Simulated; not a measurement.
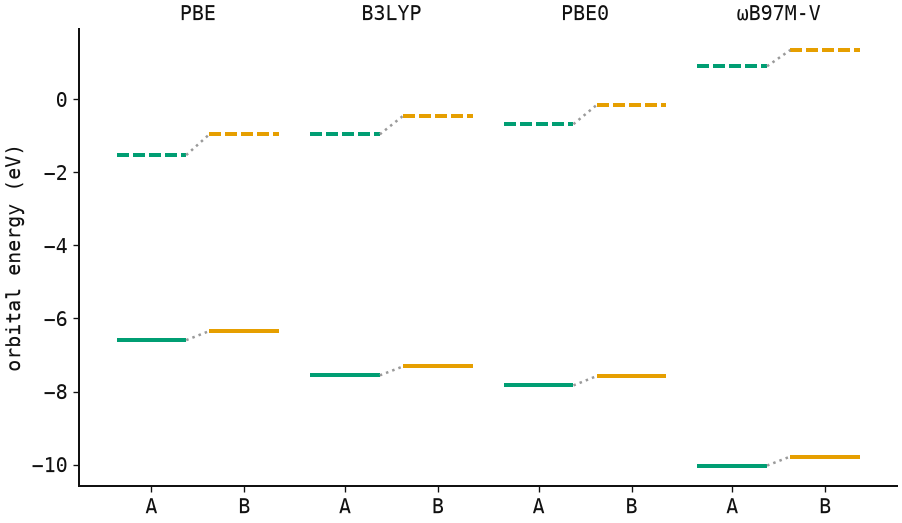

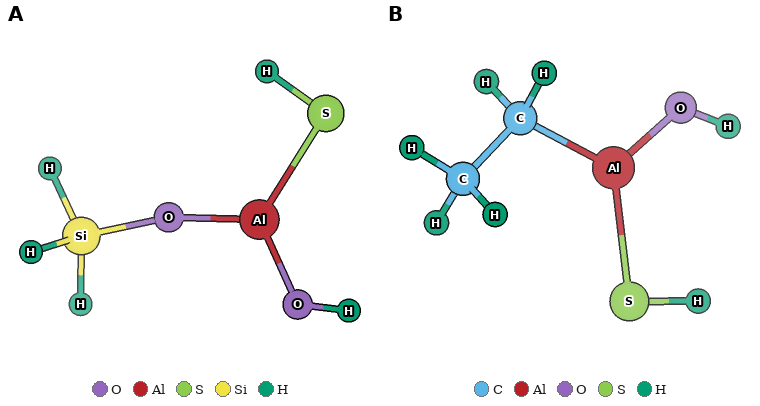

One change: A, AlSiH₅SO₂ (SMILES [OH][Al]([SH])[O][SiH3]), becomes B, C₂H₇AlOS (SMILES C[CH2][Al]([OH])[SH]). SiH₃O (bound through O) on Al is replaced by C₂H₅. HOMO (solid) and LUMO (dashed) computed in def2-TZVPP at PBE0-D4/def2-TZVP geometries, both minima by their frequencies, gas phase. Empty levels above zero depend strongly on the basis.

**What does the change do to HOMO and LUMO?**

PBE: the HOMO rises by 0.25 eV, the LUMO rises by 0.57 eV, and the separation goes from 5.07 to 5.39 eV. B3LYP: the HOMO rises by 0.25 eV, the LUMO rises by 0.51 eV, and the separation goes from 6.60 to 6.86 eV. PBE0: the HOMO rises by 0.25 eV, the LUMO rises by 0.53 eV, and the separation goes from 7.15 to 7.43 eV. ωB97M-V: the HOMO rises by 0.25 eV, the LUMO rises by 0.44 eV, and the separation goes from 10.94 to 11.13 eV.

**Do the functionals agree on the effect?**

They agree on the direction for both levels; the HOMO shift lies between 0.25 and 0.25 eV and the LUMO shift between 0.44 and 0.57 eV, while the separations themselves differ by up to 5.9 eV between functionals.

Known limits of this run: one conformer of each flexible molecule.
